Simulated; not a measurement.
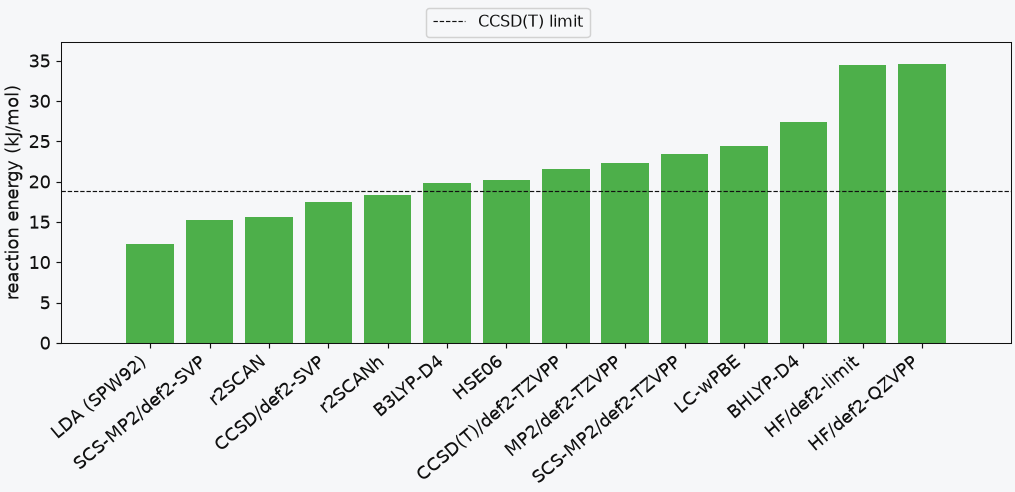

Electronic reaction energy of C₂H₈N₂Si (CN(C)[Si]N) [singlet] + C₃H₇ClSn (C[CH](C)[Sn][Cl]) [singlet] → C₃H₉NSi (CC(C)[Si]N) [singlet] + C₂H₆ClNSn (C[N](C)[Sn][Cl]) [singlet] (SMILES in brackets) at several levels (functionals in def2-TZVPP unless a basis is named), isolated molecules at PBE0-D4 triple-zeta geometries, minima by their frequencies, no zero-point or thermal terms. The line is frozen-core CCSD(T) at the basis limit (MP2 extrapolated from triple and quadruple zeta, plus CCSD(T) less MP2 in a smaller set). No dispersion term is added to r2SCAN, r2SCANh, HSE06 and LC-wPBE. The distance of SCS-MP2/def2-SVP, CCSD/def2-SVP, CCSD(T)/def2-TZVPP, MP2/def2-TZVPP and SCS-MP2/def2-TZVPP to the limit includes basis error. Core potentials past Kr.

Which level comes closest to the line (CCSD(T) limit), and which misses most?

Closest r2SCANh (18.4 kJ/mol), against 18.9 kJ/mol; farthest HF/def2-QZVPP (34.5 kJ/mol).

Give the values.

```csv
level,kJ/mol,less CCSD(T) limit
LDA (SPW92),12.2,−6.6
SCS-MP2/def2-SVP,15.2,−3.7
r2SCAN,15.6,−3.2
CCSD/def2-SVP,17.5,−1.3
r2SCANh,18.4,−0.5
B3LYP-D4,19.8,0.9
HSE06,20.2,1.4
CCSD(T)/def2-TZVPP,21.5,2.6
MP2/def2-TZVPP,22.3,3.4
SCS-MP2/def2-TZVPP,23.4,4.6
LC-wPBE,24.4,5.5
BHLYP-D4,27.4,8.5
HF/def2-limit,34.5,15.6
HF/def2-QZVPP,34.5,15.7
CCSD(T) limit,18.9,0.0
```

Caveats: outer-core shells are correlated without core-valence functions, which makes the correlated values less sure; spin-orbit coupling is left out, and with Sn it can shift these values; one conformer of each flexible molecule.
